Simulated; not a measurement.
## GaH3O: nudged elastic band

The run: nudged elastic band of GaH3O. Method and program: RKS PBE/def2-TZVP.

It belongs to a series of runs on one base structure; here: band between the two ends. Figures and captions count atoms from 1; the log counts them from 0 in places.

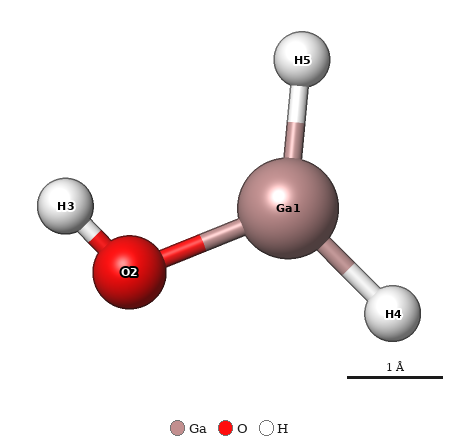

Fig. 1: The starting structure (ball-and-stick view, seen at a tilt; atoms are numbered from 1 in the order of the input). Sticks mark near contacts. Bond lengths as drawn: Ga–H 1.56 to 1.57 Å, Ga–O 1.81 Å and H–O 0.97 Å.

**The input**
```yaml
crystal:
  periodic: [false, false, false]
  atoms:
    - { symbol: Ga, position_ang: [0.487892, -0.000486, 0.016594] }
    - { symbol: O, position_ang: [0.794785, -0.160169, 1.792819] }
    - { symbol: H, position_ang: [-0.028102, -0.234731, 2.304314] }
    - { symbol: H, position_ang: [1.801469, 0.132108, -0.820866] }
    - { symbol: H, position_ang: [-1.010744, -0.018122, -0.46446] }
basis:
  gaussian: { orbitals: def2-TZVP }
hamiltonian:
  xc: pbe
neb:
  order_check: false
  images: 5
  f_tol: 0.03
  max_iterations: 60
  final_atoms:
    - { symbol: Ga, position_ang: [-0.28805744, 0.89117786, -0.68536057] }
    - { symbol: O, position_ang: [1.17467393, 0.10090856, 1.15534543] }
    - { symbol: H, position_ang: [0.36897444, -0.4726071, 1.19645283] }
    - { symbol: H, position_ang: [1.91476912, -0.4761502, 0.89837011] }
    - { symbol: H, position_ang: [-1.12506005, -0.32472913, 0.2635932] }
  initial_path:
    images:
      - { positions_ang: [[0.487892, -0.000486, 0.016594], [0.794785, -0.160169, 1.792819], [-0.028102, -0.234731, 2.304314], [1.801469, 0.132108, -0.820866], [-1.010744, -0.018122, -0.46446]] }
      - { positions_ang: [[0.32490333, 0.00030262, 0.01138562], [0.957521, -0.10846314, 1.70227641], [0.105136, -0.24831833, 2.15696178], [1.7858802, 0.08290124, -0.47257329], [-1.12814053, -0.0078224, -0.56964951]] }
      - { positions_ang: [[0.16191466, 0.00109125, 0.00617723], [1.12025699, -0.05675728, 1.61173381], [0.238374, -0.26190565, 2.00960956], [1.7702914, 0.03369447, -0.12428059], [-1.24553706, 0.00247721, -0.67483902]] }
      - { positions_ang: [[-0.00107401, 0.00187987, 0.00096885], [1.28299299, -0.00505142, 1.52119122], [0.371612, -0.27549298, 1.86225734], [1.7547026, -0.01551229, 0.22401212], [-1.36293358, 0.01277681, -0.78002853]] }
      - { positions_ang: [[-0.09673515, 0.29831253, -0.22780762], [1.24688664, 0.03026858, 1.39924262], [0.37073281, -0.34119768, 1.64032251], [1.80805811, -0.16905826, 0.44879812], [-1.28364241, -0.09972517, -0.43215462]] }
      - { positions_ang: [[-0.19239629, 0.5947452, -0.4565841], [1.21078028, 0.06558857, 1.27729402], [0.36985363, -0.40690239, 1.41838767], [1.86141361, -0.32260423, 0.67358411], [-1.20435123, -0.21222715, -0.08428071]] }
      - { positions_ang: [[-0.28805744, 0.89117786, -0.68536057], [1.17467393, 0.10090856, 1.15534543], [0.36897444, -0.4726071, 1.19645283], [1.91476912, -0.4761502, 0.89837011], [-1.12506005, -0.32472913, 0.2635932]] }
```

Run on 2 threads of AMD EPYC (Zen 5), 32 GiB of memory available, shared host.

Launched with:
```bash
dft run input.yaml --threads 2 --pin off --max-ram 3072MiB --backend cpu --events-out ev --progress --plain --runs-dir out
```

**What the program printed**
```
Engine: dft, x86_64-unknown-linux-gnu
Functional definition: PBE
  parameter kappa = 0.804
  parameter beta = 0.06672455060314922
  exchange = pbe_x(kappa = kappa, mu = beta*pi^2/3)
  correlation = pbe_c(beta = beta)
651 factors; their error is unknown
mean field evaluation 1: about -54456.5784 eV, gradient 7.4e1 eV
mean field evaluation 2: about -54363.1664 eV, gradient 1.9e2 eV
mean field evaluation 4: about -54464.5269 eV, gradient 2.1e1 eV
mean field evaluation 8: about -54464.9337 eV, gradient 7.5e-2 eV
mean field evaluation 16: about -54464.9221 eV, gradient 3.4e-5 eV
mean field -54464.92205324 eV, -2001.5489678066 hartree, gradient 3.4e-5 eV, S^2 0.000000; 0 other end points of the search recorded, 0 dependent functions left out
the calculation of the forces begins
reference -54464.92208884 eV, -2001.5489691146 hartree; 21, 21 occupied and 76, 76 virtual orbitals, 651 factors
651 factors; their error is unknown
mean field evaluation 32: about -54463.9519 eV, gradient 3.8e-5 eV
mean field -54463.95192359 eV, -2001.5133161993 hartree, gradient 3.8e-5 eV, S^2 0.000000; 0 other end points of the search recorded, 0 dependent functions left out
[... from here on the field's lines of each further geometry are left out, up to the last ...]
NEB iter   1: max|band force component| = 9.077e0 eV/Å  barrier→ = 4.5417 eV  barrier← = 3.5716 eV  Δτ_max = 0.1998 Å  (203 SCF iters)
NEB iter   2: max|band force component| = 3.971e0 eV/Å  barrier→ = 2.9766 eV  barrier← = 2.0065 eV  Δτ_max = 0.1973 Å  (169 SCF iters)
NEB iter   3: max|band force component| = 1.648e0 eV/Å  barrier→ = 2.4186 eV  barrier← = 1.4485 eV  Δτ_max = 0.2000 Å  (166 SCF iters)
NEB iter   4: max|band force component| = 8.157e-1 eV/Å  barrier→ = 2.3750 eV  barrier← = 1.4048 eV  Δτ_max = 0.1318 Å  (164 SCF iters)
NEB iter   5: max|band force component| = 1.181e0 eV/Å  barrier→ = 2.2454 eV  barrier← = 1.2753 eV  Δτ_max = 0.0690 Å  (148 SCF iters)
NEB iter   6: max|band force component| = 1.206e0 eV/Å  barrier→ = 2.1476 eV  barrier← = 1.1775 eV  CI = image 3  Δτ_max = 0.1398 Å  (142 SCF iters)
NEB iter   7: max|band force component| = 4.326e-1 eV/Å  barrier→ = 2.2691 eV  barrier← = 1.2989 eV  CI = image 3  Δτ_max = 0.0732 Å  (145 SCF iters)
NEB iter   8: max|band force component| = 2.905e-1 eV/Å  barrier→ = 2.2474 eV  barrier← = 1.2772 eV  CI = image 3  Δτ_max = 0.0829 Å  (141 SCF iters)
NEB iter   9: max|band force component| = 1.282e-1 eV/Å  barrier→ = 2.2361 eV  barrier← = 1.2660 eV  CI = image 3  Δτ_max = 0.0356 Å  (143 SCF iters)
NEB iter  10: max|band force component| = 7.513e-2 eV/Å  barrier→ = 2.2342 eV  barrier← = 1.2641 eV  CI = image 3  Δτ_max = 0.0281 Å  (142 SCF iters)
NEB iter  11: max|band force component| = 8.326e-2 eV/Å  barrier→ = 2.2322 eV  barrier← = 1.2620 eV  CI = image 3  Δτ_max = 0.0140 Å  (144 SCF iters)
NEB iter  12: max|band force component| = 9.020e-2 eV/Å  barrier→ = 2.2316 eV  barrier← = 1.2615 eV  CI = image 3  Δτ_max = 0.0141 Å  (143 SCF iters)
NEB iter  13: max|band force component| = 6.628e-2 eV/Å  barrier→ = 2.2316 eV  barrier← = 1.2614 eV  CI = image 3  Δτ_max = 0.0282 Å  (143 SCF iters)
NEB iter  14: max|band force component| = 6.054e-2 eV/Å  barrier→ = 2.2316 eV  barrier← = 1.2614 eV  CI = image 3  Δτ_max = 0.0566 Å  (133 SCF iters)
NEB iter  15: max|band force component| = 4.608e-2 eV/Å  barrier→ = 2.2316 eV  barrier← = 1.2614 eV  CI = image 3  Δτ_max = 0.0473 Å  (133 SCF iters)
NEB iter  16: max|band force component| = 3.672e-2 eV/Å  barrier→ = 2.2316 eV  barrier← = 1.2614 eV  CI = image 3  Δτ_max = 0.0147 Å  (131 SCF iters)
the calculation of the forces begins
reference -54463.92398540 eV, -2001.5122894897 hartree; 21, 21 occupied and 76, 76 virtual orbitals, 651 factors
651 factors; their error is unknown
mean field evaluation 800: about -54462.6905 eV, gradient 8.8e-5 eV
mean field -54462.69048513 eV, -2001.4669591910 hartree, gradient 2.1e-5 eV, S^2 0.000000; 1 other end points of the search recorded, 0 dependent functions left out
the calculation of the forces begins
reference -54462.69051875 eV, -2001.4669604264 hartree; 21, 21 occupied and 76, 76 virtual orbitals, 651 factors
NEB iter  17: max|band force component| = 2.324e-2 eV/Å  barrier→ = 2.2316 eV  barrier← = 1.2614 eV  CI = image 3  Δτ_max = 0.0000 Å  (307 SCF iters)
```

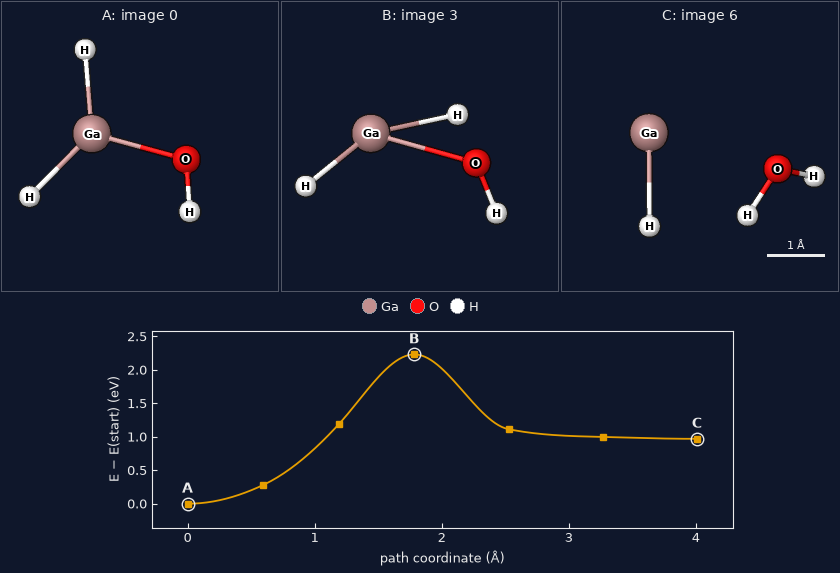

Fig. 2: Images of the last band (counted from 0; ball-and-stick, seen at a tilt) above the energy along the path; the line is a cubic interpolation that uses the forces. The highest image is number 3, 2.232 eV above the start and 1.261 eV above the end (the climbing image); the end lies 0.970 eV above the start. The path is 4.01 Å long. The band converged in 17 iterations.

```
Total energy: -54462.69051875 eV, -2001.4669604264 hartree
Atom 0 at     0.221125     0.111933    -0.463784 Å, force    -0.000145     0.000013     0.000002 eV/Å
Atom 1 at     0.893103     0.181846     1.461940 Å, force    -0.000082    -0.000034     0.000102 eV/Å
Atom 2 at     0.651447    -0.509627     2.111867 Å, force    -0.000006     0.000038     0.000042 eV/Å
Atom 3 at     1.661137    -0.159295     0.301854 Å, force     0.000160    -0.000023    -0.000125 eV/Å
Atom 4 at    -1.381512     0.093743    -0.583476 Å, force     0.000074     0.000005    -0.000021 eV/Å
Dipole moment:    -0.126210    -0.236789    -0.021079 e Å
this run last wrote the band of iteration 17 to [file]
```

**The last band as extended XYZ (Å, eV, eV/Å)**
```
5
Properties=species:S:1:pos:R:3:forces:R:3 image=0 energy=-54464.92205
Ga    0.4879   -0.0005    0.0166   -0.0120  -0.0077  -0.0133
O     0.7948   -0.1602    1.7928   -0.0065   0.0062   0.0240
H    -0.0281   -0.2347    2.3043    0.0110  -0.0040  -0.0119
H     1.8015    0.1321   -0.8209    0.0067   0.0013  -0.0014
H    -1.0107   -0.0181   -0.4645    0.0008   0.0042   0.0027
5
Properties=species:S:1:pos:R:3:forces:R:3 image=1 energy=-54464.64279
Ga    0.3476    0.0410   -0.0543    0.1370  -0.0614   0.2511
O     0.7596    0.0837    1.7083    0.0268  -0.1858   0.1696
H     0.2452   -0.4457    2.3293   -0.4110   0.1337   0.2126
H     1.8224   -0.0092   -0.5397    0.0434   0.1554  -0.6949
H    -1.1295    0.0489   -0.6152    0.2038  -0.0418   0.0616
5
Properties=species:S:1:pos:R:3:forces:R:3 image=2 energy=-54463.73463
Ga    0.2574    0.0789   -0.1998    0.0888  -0.1619   0.9860
O     0.7468    0.1910    1.5871   -0.5030   0.0541   0.4507
H     0.5229   -0.5142    2.2063   -0.4397   0.0360   0.3679
H     1.7884   -0.1293   -0.1330    0.4716   0.0605  -1.6888
H    -1.2702    0.0922   -0.6322    0.3823   0.0113  -0.1158
5
Properties=species:S:1:pos:R:3:forces:R:3 image=3 energy=-54462.69048
Ga    0.2211    0.1119   -0.4638   -0.0001   0.0000   0.0000
O     0.8931    0.1818    1.4619   -0.0001   0.0000   0.0001
H     0.6514   -0.5096    2.1119    0.0000   0.0000   0.0000
H     1.6611   -0.1593    0.3019    0.0002   0.0000  -0.0001
H    -1.3815    0.0937   -0.5835    0.0001   0.0000   0.0000
5
Properties=species:S:1:pos:R:3:forces:R:3 image=4 energy=-54463.80848
Ga    0.0278    0.2982   -0.8393   -0.0830   0.0525  -0.2622
O     1.0024    0.1116    1.3400    0.0495   0.0019  -0.0769
H     0.8199   -0.6601    1.9097    0.0395   0.0040  -0.0803
H     1.7518   -0.1235    0.7513    0.0652  -0.0476   0.3286
H    -1.5566    0.0923   -0.3334   -0.0711  -0.0108   0.0908
5
Properties=species:S:1:pos:R:3:forces:R:3 image=5 energy=-54463.92395
Ga   -0.1843    0.6677   -0.8427   -0.0075   0.0108  -0.0072
O     1.0668    0.0556    1.1260    0.0020   0.0028  -0.0136
H     0.6147   -0.6989    1.5417   -0.0213   0.0104  -0.0149
H     1.9808   -0.2237    0.9483    0.0147  -0.0106   0.0187
H    -1.4327   -0.0821    0.0551    0.0121  -0.0134   0.0169
5
Properties=species:S:1:pos:R:3:forces:R:3 image=6 energy=-54463.95192
Ga   -0.2881    0.8912   -0.6854   -0.0103  -0.0164   0.0177
O     1.1747    0.1009    1.1553   -0.0061  -0.0114  -0.0097
H     0.3690   -0.4726    1.1965    0.0243   0.0100  -0.0037
H     1.9148   -0.4762    0.8984   -0.0120   0.0026   0.0107
H    -1.1251   -0.3247    0.2636    0.0041   0.0151  -0.0150
```

**Summary**

- outcome: converged
- highest image above the start: 2.232 eV
- highest image above the end: 1.261 eV
- wall time: 33 s (CPU time 61 s)
- peak memory: 0.16 GiB

**Notes**

Whether the highest image is a saddle point, and of what order, was not checked.
